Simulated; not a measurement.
# Band gap of In2S3 (alpha (ferroelectric) quintuple layer) from density functionals to GW

Which level of theory is worth its cost for the gap of In2S3 (alpha (ferroelectric) quintuple layer)?

Method: density functionals, hybrids and G0W0, plane waves, PAW.

### Step 1. Set-up

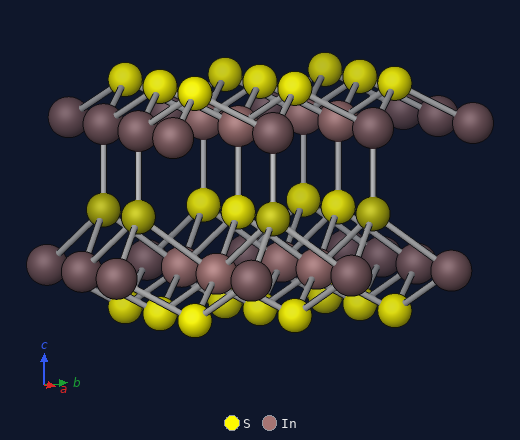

The cell as given, from the side, with the c axis up (sulfur yellow, indium brown). 2×2×1 cells are drawn. Some periodic images of atoms are drawn too.

The cell holds 5 atoms: 3 S and 2 In. Cell: a = 3.928 Å, b = 3.928 Å, c = 36.000 Å, α = 90.0°, β = 90.0°, γ = 120.0°. Vacuum lies along c.

The structure was relaxed with PBE. The runs that relaxed it are not among those shown. The default PAW set here is soft_2. Its files were made with PBE. The Coulomb interaction is cut off across the vacuum.

### Step 2. PBE on the 6×6×1 mesh

The cheap functional maps the bands first; the places of the edges decide which points the dearer methods must see.

This step: DFT, PBE, plane waves, PAW.

Input file input.yaml:

```yaml
crystal:
  lattice:
    - [3.9280832381, 0.0, 0.0]
    - [-1.9640416191, 3.4018198724, 0.0]
    - [0.0, 0.0, 36.0]
  atoms:
    - { symbol: S, position: [0.0, 0.0, 0.5887208904] }
    - { symbol: In, position: [0.3333333333, 0.6666666667, 0.5569093653] }
    - { symbol: S, position: [0.3333333333, 0.6666666667, 0.489955579] }
    - { symbol: In, position: [0.6666666667, 0.3333333333, 0.4447571059] }
    - { symbol: S, position: [0.0, 0.0, 0.4112791096] }
  periodic: [true, true, false]
kpoints:
  mp_grid: { grid: [6, 6, 1] }
  band_path:
    path:
      - [0, 0, 0]
      - [0.5, 0, 0]
      - [0.3333333333333, 0.3333333333333, 0]
      - [0, 0, 0]
    npoints: 10
hamiltonian:
  xc: pbe
scf:
  occupations: { method: fermi_dirac, width: 0.02 }
  n_extra_bands: 5
output:
  eigenvalues: true
  forces: true
  stress: true
  write_density: true
  write_potential: true
  elf: true
  volumetric_format: npy
```

Command:

```console
$ dft run input.yaml --threads 8 --pin off --max-ram 17510MiB --backend cpu --events-out ev --progress --plain --runs-dir out
```

Numbers of over 12 decimals in the logs are rounded to 6 here.

The program printed:

```text
scf.n_extra_bands = 5 over 22 filled bands (N_el = 44.0): the run solves 27 bands
Engine: dft, x86_64-unknown-linux-gnu
Pseudopotentials: kind: paw
Pseudopotential: S, paw, valence charge 6, recommended cutoff 420 eV (normal), S.paw
Pseudopotential: In, paw, valence charge 13, recommended cutoff 420 eV (normal), In.paw
Functional definition: PBE
  parameter kappa = 0.804
  parameter beta = 0.066725
  exchange = pbe_x(kappa = kappa, mu = beta*pi^2/3)
  correlation = pbe_c(beta = beta)
Crystal: 5 atoms, lattice volume = 481.055 Å³
Basis set: ecut = 420 eV, 9529 PW (Γ), exchange–correlation on 54×54×486 points (8 copies of the dense FFT grid, shifted against one another)
Bands: 27, of which v1, the nominal top of the filled ones, is band 22 counted from 1 (21 counted from 0)
Symmetry: 6 space group operations
Space group: P3m1 (ITA 156), of the structure as read, at distance tolerance 7.8e-5 Å
k-points: 7 of 36 (time reversal used)
Non-local potential: S, projectors of the file, l = 0: 2, l = 1: 2, l = 2: 2
Non-local potential: In, projectors of the file, l = 0: 2, l = 1: 2, l = 2: 2, l = 3: 2
PAW form: soft (Blöchl's): semilocal exchange-correlation on the pseudo side does not see the compensation charge
PAW one-centre angular grid: S, 110 points (default); XC on 64 Gauss nodes
PAW one-centre angular grid: In, 590 points (default); XC on 64 Gauss nodes
Initial density: superposition of atomic densities (neutral atoms: chi_scale 0, normalization atom), corrected by the library's trained network
Initial wavefunctions: pseudopotential atomic-orbital guess
Functional: x = pbe(κ = 0.804, μ = 0.219515), c = pbe(β = 0.066725)
SCF iter   1: F=—  HF=-13904.573551 eV  |F-HF|=—  |Δ(HF+E_count)|=         —  Δρ=6.54e-4  dr2=6.42e-3  ethr=1.77e-3  ⟨swp⟩=13.4  Hψ=1386  notcnv=0
preconditioner: auto → Resta (q_TF=auto, 1.831 Å⁻¹)  ε∞=1.7  [insulator: Δε(μ)=1.194 eV  Ē_g=12.982 eV  σ=0.020 eV  W_gap=1.00  n_scr=20 (ndim 8)  ℏωp=11.2 eV  f_vac=0.723  D(μ)=0.00/eV (n_scr^D=0)  ε∞_Penn≈1.7  vacuum switching on, ρ_ref=1.2e-2 e/Å³]
SCF iter   2: F=—  HF=-13904.574482 eV  |F-HF|=—  |Δ(HF+E_count)|=   9.31e-4  Δρ=5.23e-4  dr2=1.19e-2  ethr=1.46e-5  ⟨swp⟩=4.4  Hψ=610  notcnv=0  defer=7
SCF iter   3: F=—  HF=-13904.573631 eV  |F-HF|=—  |Δ(HF+E_count)|=   8.51e-4  Δρ=2.52e-4  dr2=2.04e-3  ethr=1.46e-5  ⟨swp⟩=3.0  Hψ=248  notcnv=0  defer=7
SCF iter   4: F=—  HF=-13904.573768 eV  |F-HF|=—  |Δ(HF+E_count)|=   1.37e-4  Δρ=9.87e-5  dr2=1.92e-4  ethr=4.63e-6  ⟨swp⟩=2.1  Hψ=213  notcnv=0  defer=7
SCF iter   5: F=—  HF=-13904.573935 eV  |F-HF|=—  |Δ(HF+E_count)|=   1.67e-4  Δρ=4.69e-5  dr2=1.76e-5  ethr=4.35e-7  ⟨swp⟩=3.4  Hψ=353  notcnv=0  defer=7
SCF iter   6: F=—  HF=-13904.574075 eV  |F-HF|=—  |Δ(HF+E_count)|=   1.40e-4  Δρ=2.43e-5  dr2=2.84e-6  ethr=4.00e-8  ⟨swp⟩=3.0  Hψ=347  notcnv=0  defer=7
SCF iter   7: F=—  HF=-13904.574077 eV  |F-HF|=—  |Δ(HF+E_count)|=   1.89e-6  Δρ=7.58e-6  dr2=4.20e-7  ethr=6.46e-9  ⟨swp⟩=2.7  Hψ=398  notcnv=0  defer=7
SCF iter   8: F=-13904.574077 eV  HF=-13904.574077 eV  |F-HF|=1.37e-8  |Δ(HF+E_count)|=   1.37e-7  Δρ=2.61e-6  dr2=4.44e-8  ethr=2.27e-10  ⟨swp⟩=23.6  Hψ=2142  notcnv=0
SCF 1 converged in 8 iterations: F = -13904.574077 eV  dr2 = 4.44e-8
[...]
NSCF: frozen V_eff on 31 k-points
SCF converged after 8 iterations
Free energy (F): -13904.574077 eV
Harris-Foulkes:  -13904.574077 eV  (|F-HF|=1.37e-8)
Internal energy: -13904.574077 eV  (E = F + TS)
E sigma→0 (E₀):  -13904.574077 eV
Fermi energy:    -5.735503 eV
--- Per-component energies (eV) ---
  E_band       = -667.657313
  E_kinetic    = 803.994240
  E_local      = -85674.614693  (includes V_loc(G=0)·N_el)
  E_nonlocal   = 823.068660
  E_hartree    = 42232.880523
  E_xc         = -718.751677
  E_vxc        = -456.921770  (∫ρ·V_xc dr)
  E_paw        = -10115.625249  (= ΣΔE_a)
  E_vpaw       = -628.946403  (= ΣTr[D̂ρ^β])
  E_aug_tail   = 0.000057  (compensation charges beyond the density's cutoff)
  E_ewald      = 38744.474062
  E_smearing   = -0.000000  (= −TS)
  E_closure    = -0.000000  (closes the sum)
  Σ components = -13904.574077   (vs F -13904.574077, Δ=0.00e0)
--- Forces (eV/Å), atoms counted from 1 ---
  atom   1  S     -0.00000000    -0.00000000    -0.00053669
  atom   2  In     0.00000000     0.00000000     0.00270285
  atom   3  S     -0.00000000    -0.00000000    -0.00409657
  atom   4  In     0.00000000    -0.00000000    -0.00029362
  atom   5  S      0.00000000     0.00000000     0.00223511
  max |Σ_I F_I| component: 1.11e-5 eV/Å
--- 2D stress c σ (N/m, compression-positive) ---
        0.032335       0.000000       0.000000
        0.000000       0.032335       0.000000
        0.000000       0.000000       0.000000
  P = ½ c Tr σ = 0.0323 N/m
--- Band table (eV; the first three rows and the last of 7) ---
  k-point 0: bands = [... 18 lower, -6.7151, -6.7151, -6.4116, -6.4116, -5.1723, -3.7083, -2.0899 (-2.0899°), -1.1150, ... 1 higher]
  k-point 1: bands = [... 18 lower, -7.2446, -7.1597, -6.7779, -6.3352, -4.3410, -3.0722, -2.0055 (-2.0055°), -1.2303, ... 1 higher]
  k-point 2: bands = [... 18 lower, -7.8755, -7.7443, -6.8060, -6.4055, -4.0616, -3.4858, -2.6836, -0.9172, ... 1 higher]
  k-point 6: bands = [... 18 lower, -8.3576, -8.2989, -7.6718, -6.4845, -3.4069, -3.2730, -1.8683, -0.9536, ... 1 higher]
  ° read free of the cell's end (the report's vacuum.weakly_bound_levels)
```

The job ended after 2.8 s (8 threads of Intel Xeon 6975P-C (Granite Rapids), shared host; peak memory 1.1 GiB; 18 s of CPU time).

In the SCF lines HF is the Harris–Foulkes energy and dr2 the Hartree energy of the density residual, in eV; the loop may stop once dr2 is under the threshold and the program's other checks hold. Hψ counts applications of the Hamiltonian.

Numbers from this step:

| Quantity | Value |
| --- | --- |
| filled bands | 22 |
| gap | 1.163 eV |
| valence top at | k = (0.000, 0.167, 0.000) |
| conduction bottom at | Γ |
| least direct gap | 1.239 eV |
| cell height | 36 Å |
| thickness between outer atoms | 6.388 Å |
| ionisation potential (top face) | 5.628 eV |
| electron affinity (top face) | 4.465 eV |

The gap is indirect, with the least direct gap 0.08 eV higher.

### Step 3. PBE+SOC on the 6×6×1 mesh

Spin-orbit coupling can split or shift the edges; a non-collinear run measures by how much.

This step: DFT, PBE with spin-orbit coupling, plane waves, PAW.

input.yaml, as its differences from that of step 2:

```diff
@@ -25,3 +25,6 @@
   occupations: { method: fermi_dirac, width: 0.02 }
-  n_extra_bands: 5
+  n_extra_bands: 10
+magnetization:
+  noncollinear: true
+  spin_orbit: true
 output:
```

The program printed:

```text
[...]
non-collinear run that drives no moment, with spin-orbit: no starting moment large enough to seed its density (crystal.atoms[].spin), no starting occupations that ask for one, no magnetisation constraint and no magnetic field, so the semilocal B_xc is pinned to zero
Crystal: 5 atoms, lattice volume = 481.055 Å³
Basis set: ecut = 420 eV, 9529 PW (Γ), exchange–correlation on 54×54×486 points (8 copies of the dense FFT grid, shifted against one another)
Bands: 54, of which v1, the nominal top of the filled ones, is band 44 counted from 1 (43 counted from 0)
Symmetry: 6 space group operations + 6 with time reversal
[...]
k-points: 7 of 36 (time reversal used)
Projection manifold: j_resolved (fully-relativistic pseudo-atomic orbitals)
[...]
atom   2  In     0.00000000     0.00000000     0.00116187
  atom   3  S     -0.00000000    -0.00000000    -0.00036446
  atom   4  In    -0.00000000    -0.00000000    -0.00231812
  atom   5  S      0.00000000     0.00000000     0.00747039
  max |Σ_I F_I| component: 3.38e-6 eV/Å
--- 2D stress c σ (N/m, compression-positive) ---
       -0.010681       0.000000       0.000000
        0.000000      -0.010681       0.000000
        0.000000       0.000000       0.000000
  P = ½ c Tr σ = -0.0107 N/m
--- Band table (eV; the first three rows and the last of 7) ---
  k-point 0: bands = [... 40 lower, -6.4370, -6.4370, -6.3835, -6.3835, -5.1704, -5.1704, -3.7085, -3.7085, ... 6 higher]
  k-point 1: bands = [... 40 lower, -6.7885, -6.7621, -6.3337, -6.3321, -4.3400, -4.3372, -3.0901, -3.0558, ... 6 higher]
  k-point 2: bands = [... 40 lower, -6.8115, -6.7999, -6.4037, -6.4027, -4.0662, -4.0546, -3.4903, -3.4776, ... 6 higher]
  k-point 6: bands = [... 40 lower, -7.6718, -7.6691, -6.4885, -6.4791, -3.4286, -3.3867, -3.2783, -3.2587, ... 6 higher]
  ° read free of the cell's end (the report's vacuum.weakly_bound_levels)
[key lines of the parts left out:]
SCF converged after 10 iterations
Magnetization: |M| = 0.0000 μB,  M = (+0.0000, +0.0000, +0.0000) μB
Free energy (F): -13908.427140 eV
Fermi energy:    -5.733312 eV
```

The job ended after 22 s (8 threads; peak memory 3.1 GiB; 2.5 min of CPU time).

This step gave:

| Quantity | Value |
| --- | --- |
| filled bands | 44 |
| gap | 1.162 eV |
| valence top at | k = (0.000, 0.167, 0.000) |
| conduction bottom at | Γ |
| least direct gap | 1.213 eV |
| cell height | 36 Å |
| thickness between outer atoms | 6.388 Å |
| ionisation potential (top face) | 5.625 eV |
| electron affinity (top face) | 4.463 eV |

The gap is that of PBE.

### Step 4. HSE06 on the 3×3×1 mesh

HSE06 mixes in a quarter of exact exchange at short range. Exchange couples all pairs of k points, which makes a full band path dear, so levels are read on the mesh and at chosen points.

This step: DFT, HSE06, plane waves, PAW.

Input file input.yaml:

```yaml
crystal:
  lattice:
    - [3.9280832381, 0.0, 0.0]
    - [-1.9640416191, 3.4018198724, 0.0]
    - [0.0, 0.0, 36.0]
  atoms:
    - { symbol: S, position: [0.0, 0.0, 0.5887208904] }
    - { symbol: In, position: [0.3333333333, 0.6666666667, 0.5569093653] }
    - { symbol: S, position: [0.3333333333, 0.6666666667, 0.489955579] }
    - { symbol: In, position: [0.6666666667, 0.3333333333, 0.4447571059] }
    - { symbol: S, position: [0.0, 0.0, 0.4112791096] }
  periodic: [true, true, false]
kpoints:
  mp_grid: { grid: [3, 3, 1] }
  band_path:
    path:
      - [0.0, 0.0, 0.0]
      - [0.5, 0.0, 0.0]
      - [0.3333333333, 0.3333333333, 0.0]
      - [0.0, 0.1666666667, 0.0]
    npoints: 1
hamiltonian:
  xc: hse06
scf:
  occupations: { method: fixed }
  n_extra_bands: 5
  convergence: { dr2_threshold: 1.0e-10 }
output:
  eigenvalues: true
  write_density: true
  write_potential: true
  elf: true
  volumetric_format: npy
```

The program printed:

```text
[...]
davidson cushion auto → on  (no smearing: the cushion is to keep the highest requested band from converging to the state above it; pin scf.eigensolver.cushion to override)
Crystal: 5 atoms, lattice volume = 481.055 Å³
Basis set: ecut = 420 eV, 9529 PW (Γ)
Bands: 27, of which v1, the nominal top of the filled ones, is band 22 counted from 1 (21 counted from 0)
Symmetry: 6 space group operations
[...]
k-points: 3 of 9 (time reversal used)
[...]
Internal energy: -13913.965852 eV  (E = F + TS)
E sigma→0 (E₀):  -13913.965852 eV
Fermi energy:    -6.990908 eV
[...]
--- Band table (eV) ---
  k-point 0: bands = [... 18 lower, -7.4076, -7.4076, -6.9909, -6.9909, -4.9138, -3.2868, -1.7362, -1.0542, ... 1 higher]
  k-point 1: bands = [... 18 lower, -8.6060, -8.4874, -7.4304, -7.0202, -3.7356, -3.1186, -2.3824, -0.4974, ... 1 higher]
  k-point 2: bands = [... 18 lower, -9.1504, -9.1290, -8.3043, -7.1051, -3.1126, -2.8531, -1.4549, -0.5706, ... 1 higher]
  the weakly bound empty levels are not read free of the cell's end (exact_exchange)
[key lines of the parts left out:]
Free energy (F): -13913.965852 eV
```

It took 31 s on 8 threads; peak memory 1.3 GiB; 3 min of CPU time.

Numbers from this step:

```yaml
gap: 2.019 eV
valence_top_at: k = (0.000, 0.167, 0.000)
conduction_bottom_at: Γ
least_direct_gap: 2.077 eV
ionisation_potential_top_face: 6.130 eV
electron_affinity_top_face: 4.111 eV
```

The gap stands +0.86 eV against PBE.

### Step 5. PBE0 on the 3×3×1 mesh

PBE0 differs from HSE06 by long-range exchange, so the pair shows what that tail is worth.

This step: DFT, PBE0, plane waves, PAW.

input.yaml, as its differences from that of step 4:

```diff
@@ -22,3 +22,3 @@
 hamiltonian:
-  xc: hse06
+  xc: pbe0
 scf:
@@ -26,3 +26,2 @@
   n_extra_bands: 5
-  convergence: { dr2_threshold: 1.0e-10 }
 output:
```

The program printed:

```text
[...]
Crystal: 5 atoms, lattice volume = 481.055 Å³
Basis set: ecut = 420 eV, 9529 PW (Γ)
Bands: 27, of which v1, the nominal top of the filled ones, is band 22 counted from 1 (21 counted from 0)
Symmetry: 6 space group operations
[...]
k-points: 3 of 9 (time reversal used)
[...]
SCF iter   1: F=—  HF=-13904.288745 eV  |F-HF|=—  |Δ(HF+E_count)|=         —  Δρ=1.16e-3  dr2=1.05e-2  ethr=1.77e-3  ⟨swp⟩=10.0  Hψ=421  notcnv=0
[...]
Internal energy: -13913.147228 eV  (E = F + TS)
E sigma→0 (E₀):  -13913.147228 eV
Fermi energy:    -7.363832 eV
[...]
--- Band table (eV) ---
  k-point 0: bands = [... 18 lower, -7.7915, -7.7915, -7.3638, -7.3638, -4.5884, -2.9398, -1.3931, -0.8789, ... 1 higher]
  k-point 1: bands = [... 18 lower, -8.9913, -8.8782, -7.8081, -7.3958, -3.3940, -2.7690, -2.0373, -0.1505, ... 1 higher]
  k-point 2: bands = [... 18 lower, -9.5483, -9.5307, -8.6784, -7.4844, -2.7713, -2.5002, -1.0923, -0.2196, ... 1 higher]
  the weakly bound empty levels are not read free of the cell's end (exact_exchange)
[key lines of the parts left out:]
Free energy (F): -13913.147228 eV
```

Wall time 42 s (8 threads); peak memory 1.3 GiB.

Numbers from this step:

- gap: 2.708 eV
- valence top at: k = (0.000, 0.167, 0.000)
- conduction bottom at: Γ
- least direct gap: 2.775 eV
- ionisation potential (top face): 6.483 eV
- electron affinity (top face): 3.775 eV

The gap stands +1.55 eV against PBE.

[end of part 1 of 2]

[Paths, hosts, dates, memory and timing lines, banners, echoed tables and standing remarks are left out of the program output.]

[Logs are printed without paths, hosts, clocks, repeated set-up lines and the standing remarks that a program may print on its own settings, such as how far it seeks lower states.]

[Runs of the session that timed out or met a known fault of the program may be left out.]

[Cells called generated may have been cut or substituted from an entry of the Crystallography Open Database or the Materials Project.]

[Hosts, paths, dates, database ids (printed as entryN), source tags and the programs' standing remarks are cut or masked in the printed files.]
